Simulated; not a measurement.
A series of calculations on SiH₄Cl

### Relaxation

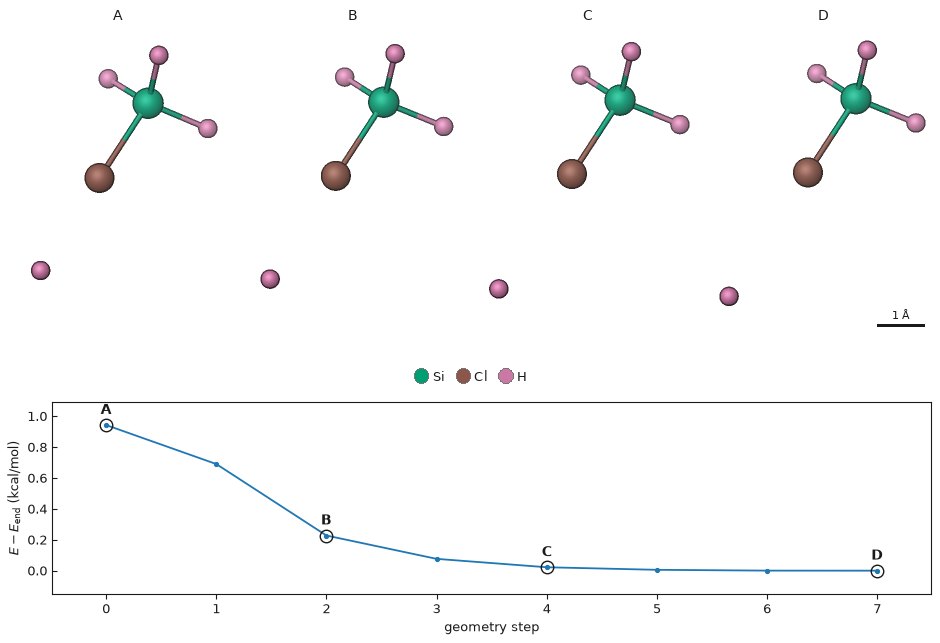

Frames of a relaxation of SiH4Cl (multiplicity 2), marked on the history of the run. A ball-and-stick model, seen from a free direction.

The run was meant to prepare an end point of a later path (reaction) calculation, from a guessed geometry; whether the relaxed structure still is that end point isn't judged here.

Method: UKS B3LYP/cc-pVDZ. Settings: collinear spin; force threshold 0.03 eV/Å; at most 50 steps.

What happens along the run?

Answer. The energy falls by 0.94 kcal/mol in 7 geometry steps. Largest force component: 0.38 eV/Å at the start, 0.017 eV/Å at the end. The largest move after the best rigid fit is that of an H atom, 0.72 Å. Largest moves by element: H 0.72 Å, Cl 0.15 Å, Si 0.13 Å. Some distances before and after: Cl–Si 2.123 → 2.100 Å. From step 0 to 2: an H atom moves most (0.24 Å), energy −0.72 kcal/mol. From step 2 to 4: an H atom moves most (0.27 Å), energy −0.21 kcal/mol. From step 4 to 7: an H atom moves most (0.21 Å), energy −0.02 kcal/mol.

```csv
step,"E − E(0), kcal/mol","largest force component, eV/Å"
0,0.00,0.3849
1,-0.25,0.2368
2,-0.72,0.1026
3,-0.87,0.0994
4,-0.92,0.0096
5,-0.94,0.0077
6,-0.94,0.0035
7,-0.94,0.0165
```

Limits of the set-up: the start holds two separate molecules, 2.6 Å apart at their closest, whose relative position is a soft coordinate and is computed without a dispersion correction.

### Relaxation

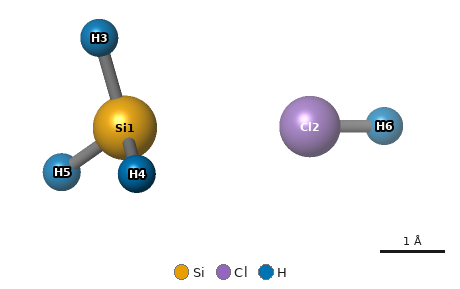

SiH4Cl (multiplicity 2), before the relaxation. A ball-and-stick model, seen from a free direction.

The run was meant to prepare an end point of a later path (reaction) calculation, from a guessed geometry; whether the relaxed structure still is that end point isn't judged here.

Theory: UKS B3LYP/cc-pVDZ.

Input
```yaml
crystal:
  periodic: [false, false, false]
  atoms:
    - { symbol: Si, position_ang: [0.000391, 0.0, -0.274833] }
    - { symbol: Cl, position_ang: [-0.000152, 0.0, 3.06074] }
    - { symbol: H, position_ang: [1.425549, 0.0, -0.737734] }
    - { symbol: H, position_ang: [-0.712251, 1.234026, -0.738151] }
    - { symbol: H, position_ang: [-0.712251, -1.234026, -0.738151] }
    - { symbol: H, position_ang: [0.000114, 0.0, 4.399529] }
magnetization:
  spin_polarized: true
  initial_magnetization: 1
basis:
  gaussian: { orbitals: cc-pVDZ }
hamiltonian:
  xc: b3lyp
relax:
  f_tol: 0.03
  max_steps: 50
```

Launched with:
```bash
dft run input.yaml --threads 1 --pin off --max-ram 2048MiB --backend cpu --events-out ev --progress --plain --runs-dir out
```

Where does the relaxation end?

Answer. The atom that moves furthest after the best rigid fit is Cl2 (0.57 Å). Largest moves by element: Cl 0.57 Å, H 0.53 Å, Si 0.28 Å. Some distances before and after: Cl2–H6 1.339 → 1.297 Å. Over 6 geometry steps the energy falls by 6.49 kJ/mol. The largest force component goes from 1.1 to 0.0094 eV/Å. Cost: 12 s on 1 thread of Intel(R) Xeon(R) Platinum 8488C (Sapphire Rapids), with other jobs on the host, peak memory 0.15 GiB.

The structure at the end:

```xyz
6

Si    0.0003    0.0000   -0.5501
Cl    0.0001    0.0000    3.6285
H     1.4254    0.0000   -1.0106
H    -0.7121    1.2341   -1.0111
H    -0.7121   -1.2341   -1.0111
H    -0.0001    0.0000    4.9258
```

The end point in the same view:

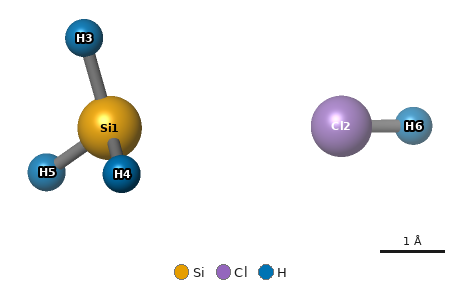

Limits of the set-up: the start holds two separate molecules, 3.3 Å apart at their closest, whose relative position is a soft coordinate and is computed without a dispersion correction.

### Path

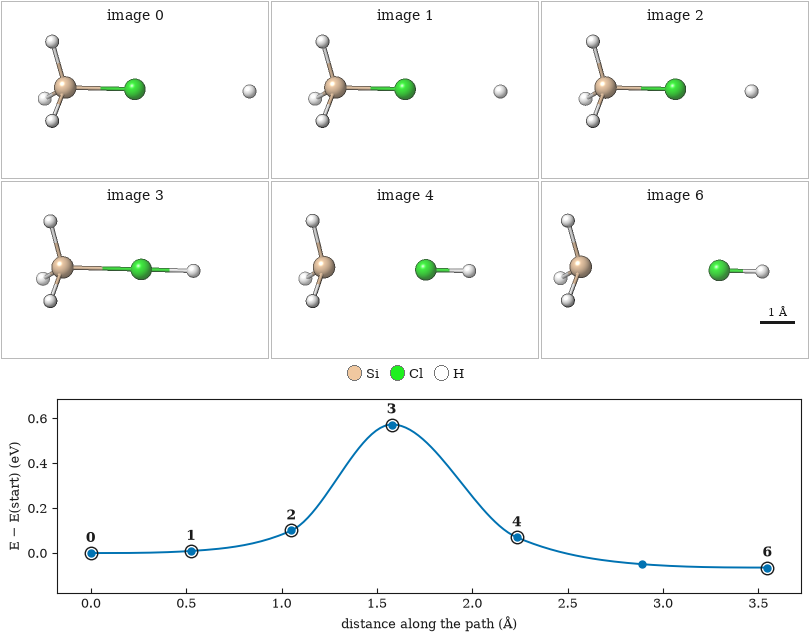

NEB run on SiH4Cl (multiplicity 2), made up at the start of SiH3Cl and H. Images are numbered from 0 (start) to 6 (end). The picture is a ball-and-stick view, seen from a free direction.

Computed with an electronic-structure code, UKS B3LYP/cc-pVDZ. Set-up: 5 movable images; climbing image; force threshold 0.03 eV/Å; iteration limit 60; starting path through a guess of the saddle point.

**What happens along the path, and what is the barrier?**

The energy climbs by 0.57 eV to image 3 and then falls by 0.64 eV, so the end point sits at −0.06 eV. Breaking: Cl–Si (2.10 → 4.18 Å). Forming: Cl–H (3.45 → 1.30 Å). The band is converged.

Limits of the set-up: the start holds two separate molecules, 3.4 Å apart at their closest, whose relative position is a soft coordinate and is computed without a dispersion correction.

Cost: 94 s on 1 thread of Intel(R) Xeon(R) Platinum 8488C (Sapphire Rapids), on a shared host, peak memory 0.15 GiB.
